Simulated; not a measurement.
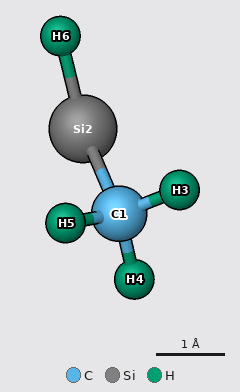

This is the input geometry for a relaxation of CH$_{4}$Si. A ball-and-stick model, seen from a free direction.

The start comes from GFN2-xTB.

All numbers below come from RKS PBE0-D4/def2-TZVP.

Input
```yaml
crystal:
  periodic: [false, false, false]
  atoms:
    - {symbol: C, position_ang: [-0.142850, -0.384690, -0.438930]}
    - {symbol: Si, position_ang: [0.768640, 0.343500, 1.062940]}
    - {symbol: H, position_ang: [-1.199930, -0.516930, -0.217890]}
    - {symbol: H, position_ang: [0.267470, -1.350590, -0.715790]}
    - {symbol: H, position_ang: [-0.057760, 0.277620, -1.297980]}
    - {symbol: H, position_ang: [0.364430, 1.631100, 1.607660]}
basis:
  gaussian: {orbitals: def2-TZVP}
hamiltonian: {xc: pbe0, dispersion: d4}
relax: {f_tol: 0.005, max_steps: 150}
```

Where does the relaxation end?

Answer. The largest move after the best rigid fit is that of H6, 0.41 Å. Largest moves by element: H 0.41 Å, Si 0.21 Å, C 0.09 Å. Some distances before and after: Si2–H6 1.455 → 1.531 Å, C1–H3 1.088 → 1.098 Å, C1–Si2 1.902 → 1.892 Å, C1–H4 1.085 → 1.091 Å. Bond angles that change, for instance: C1–Si2–H6 120.1° → 94.2°, Si2–C1–H4 111.2° → 113.8°, H3–C1–H5 108.1° → 105.5°. After 6 accepted moves (7 points after the start) the energy has fallen by 0.510 eV. The largest force component goes from 2.3 to 0.0022 eV/Å. The line search rejected the trial step at point 3 of the run, counted from 0.

The structure at the end:

```xyz
6

C    -0.0932   -0.3661   -0.3702
Si    0.9167    0.2104    1.1227
H    -1.1568   -0.4104   -0.1026
H     0.2156   -1.3359   -0.7624
H    -0.0235    0.3815   -1.1710
H     0.1412    1.5205    1.2835
```

The end point in the same view:

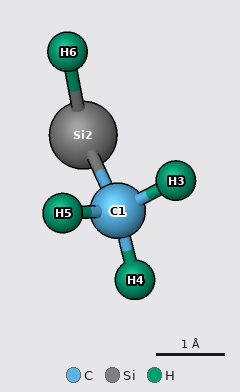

Cost: the PBE0-D4/def2-TZVP relaxation behind this (6 atoms in its input) took 9 s of wall time on 2 threads (processor not recorded). The program was a development build.
